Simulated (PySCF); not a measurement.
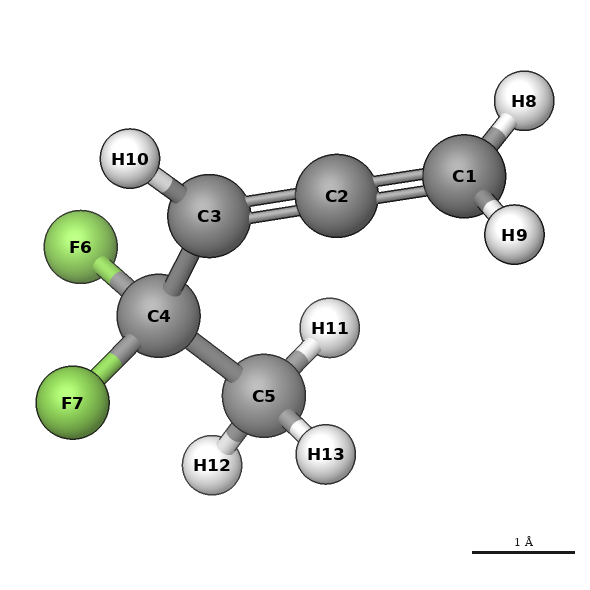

Numbered structure. The computed structure is the end point of a PBE0-D3(BJ)/def2-SVP optimisation. No frequency run is at hand to confirm it as a minimum.

Question: Describe the coordination of atom 5.

Answer: C5 has 4 neighbours (C4 at 1.50, H11 at 1.10, H12 at 1.10, H13 at 1.10 Å); the arrangement is tetrahedral.

Question: What is the geometry at C1?

Answer: C1 has 3 neighbours (C2 at 1.31, H8 at 1.10, H9 at 1.10 Å); the arrangement is trigonal planar.

Question: Describe the coordination of atom 4.

Answer: C4 has 4 neighbours (C3 at 1.50, C5 at 1.50, F6 at 1.36, F7 at 1.36 Å); the arrangement is tetrahedral.

Question: Describe the coordination of atom 2.

Answer: C2 has 2 neighbours (C1 at 1.31, C3 at 1.31 Å); the arrangement is linear.

Question: What is the dihedral angle C2–C3–C4–F7?

Answer: 123° in size, that is anticlinal.

Time and hardware: a run of the PBE0-D3(BJ)/def2-SVP geometry optimisation behind this (13 atoms in its input) needed 72 s (wall time) on one thread of Arm Neoverse V1, with a peak memory of 0.5 GiB. The host was shared with other jobs.
